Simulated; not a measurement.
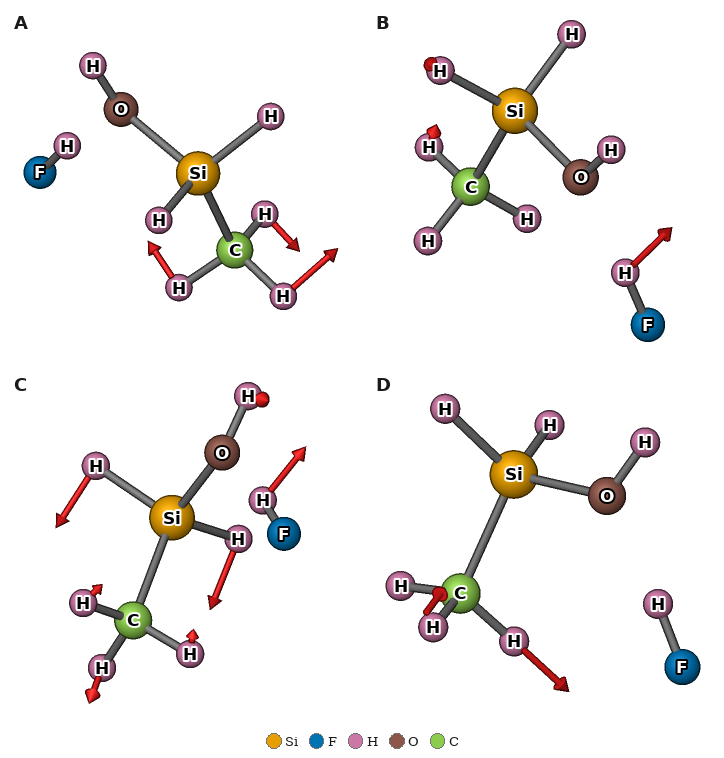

4 normal modes of one molecule or complex, as arrows. Harmonic vibrations computed with RKS PBE0-D4/def2-TZVP at a stationary point of the same level.

Question: Match the panels to the wavenumbers 693 cm⁻¹, 933 cm⁻¹, 1442 cm⁻¹, 3148 cm⁻¹.

Answer: A: 1442 cm⁻¹, H–C–H bending
B: 693 cm⁻¹
C: 933 cm⁻¹, angle bending
D: 3148 cm⁻¹, out-of-phase stretching of 2 C–H bonds

The PBE0-D4/def2-TZVP vibrational analysis behind this (11 atoms in its input) took 2.7 min on 4 threads of AMD EPYC. The host was shared, and the program was a development build.
